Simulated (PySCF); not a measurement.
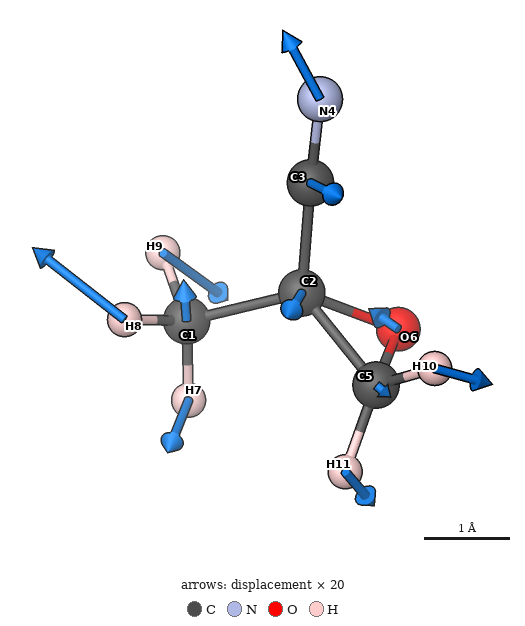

This is a relaxation of C4H5NO. The starting structure is drawn; blue arrows show the displacements, 20 times their true length. The two geometries are superimposed by the best rigid fit.

A ball-and-stick model, seen at a tilt.

The start comes from GFN2-xTB. Its atoms were then displaced at random by about 0.01 Å.

These are results of PBE0-D3(BJ)/def2-SVP geometry optimisation, gas phase in PySCF, not measurements. 

Atoms of which element are displaced furthest, and by how much?

Hydrogen: up to 0.076 Å, against 0.048 Å for nitrogen.

Describe the change and its energy.

H9 moves most after the best rigid fit: 0.076 Å. Largest moves by element: H 0.076 Å, N 0.048 Å, C 0.045 Å, O 0.026 Å. Some distances before and after: C1–H7 1.062 → 1.098 Å, C3–N4 1.129 → 1.157 Å, C5–O6 1.388 → 1.406 Å, C1–H8 1.083 → 1.100 Å. Bond angles that change, for instance: H7–C1–H8 111.7° → 109.3°, C2–C1–H8 108.7° → 110.8°. Over 5 geometry steps the energy falls by 11.5 kJ/mol. The run took 16 s on 1 thread of Intel(R) Xeon(R) 6975P-C, with other jobs on the host.
